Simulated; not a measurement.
# HfO₂: infrared and Raman lines

HfO₂, trigonal, space group P3̄m1 (No. 164), a = 3.219 Å and c = 5.219 Å. Zone-centre modes computed with PBEsol by linear response (a plane-wave cutoff of 420 eV and 9 × 9 × 4 k-points), at the computed lattice constants. Each line is drawn with a width of 12 cm⁻¹, chosen for the plot; the lines are those of transverse modes, and the longitudinal ones of polar modes lie higher.

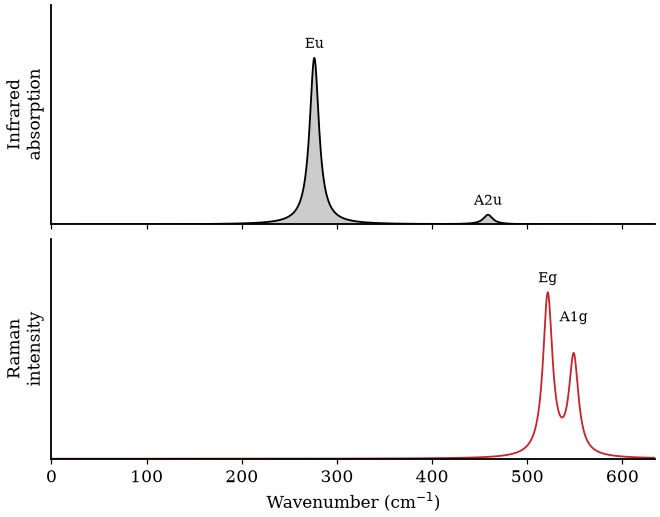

Of the 9 modes at the zone centre three are acoustic. The other 6 lie at four frequencies. In the infrared spectrum the Eu mode at 276.2 cm⁻¹ stands out. The strongest Raman line is the Eg one at 521.5 cm⁻¹. The crystal has a centre of inversion, so no mode shows in both spectra.

```
frequency (cm⁻¹)  modes  symmetry  infrared (strongest = 100)  Raman (strongest = 100)
           276.2      2        Eu                         100                        0
           458.7      1       A2u                         5.7                        0
           521.5      2        Eg                           0                      100
           548.8      1       A1g                           0                       61
```

This is a hypothetical crystal: its structure was drawn up for calculations, not measured.

The run (DFPT phonons and Raman tensors, PBEsol, HfO2, 3 atoms, k-mesh 9×9×4, cutoff 420 eV) took 7 min on 8 threads of Arm Neoverse N1, shared host.
